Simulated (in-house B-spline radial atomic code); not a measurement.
System: a free V atom, configuration [Ar] 3d3 4s2 (high spin). All runs are non-relativistic, spin-polarised and spherical, computed with an in-house B-spline radial code. Hartree-Fock is the average over the configuration. Wanted, and plotted below: the mean radius (bohr) of the 4s down orbital by 5 methods.

The most compact is LDA (VWN5) (3.477) and the most diffuse Hartree-Fock (3.774), a spread of 8.3 %. In order (bohr): LDA (VWN5) (3.477), BLYP (3.485), PBE (3.508), r2SCAN (3.618), Hartree-Fock (3.774).

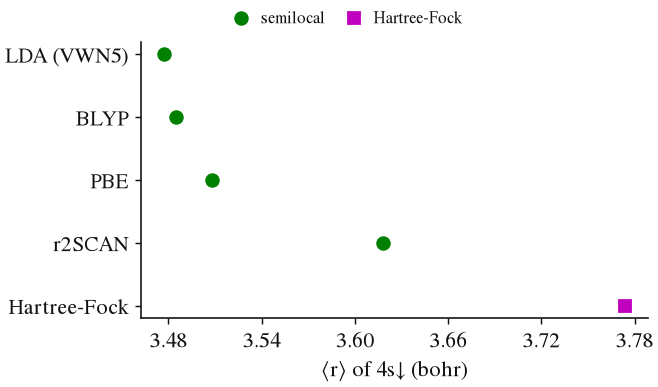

Time and hardware: 5 timed runs behind this needed 0.13 to 0.35 s of wall time each (median 0.24 s), on one thread (processor not recorded).
